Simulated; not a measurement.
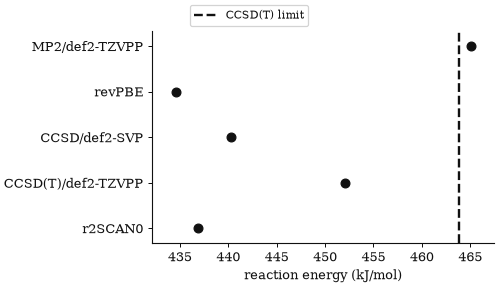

Electronic reaction energy of C₃H₅FO (CC1(F)CO1) → C₂H₃FO (FC1CO1) + CH₂ ([CH2]) [triplet] (SMILES in brackets) at several levels (functionals in def2-TZVPP unless a basis is named), isolated molecules at PBE0-D4 triple-zeta geometries, minima by their frequencies, no zero-point or thermal terms. The line is frozen-core CCSD(T) at the basis limit (MP2 extrapolated from triple and quadruple zeta, plus CCSD(T) less MP2 in a smaller set). The distance of MP2/def2-TZVPP, CCSD/def2-SVP and CCSD(T)/def2-TZVPP to the limit includes basis error. The limit lies 11.7 kJ/mol from CCSD(T)/def2-TZVPP, so the line itself is uncertain by a part of that.

What range do the values span, the line included?

From 434.6 kJ/mol (revPBE) to 465.0 kJ/mol (MP2/def2-TZVPP).

Give the values.

| level | kJ/mol | less CCSD(T) limit |
| --- | --- | --- |
| MP2/def2-TZVPP | 465.0 | 1.2 |
| revPBE | 434.6 | −29.3 |
| CCSD/def2-SVP | 440.3 | −23.5 |
| CCSD(T)/def2-TZVPP | 452.1 | −11.7 |
| r2SCAN0 | 436.9 | −26.9 |
| CCSD(T) limit | 463.8 | 0.0 |

Note: other spin states of the triplet species weren't compared here.
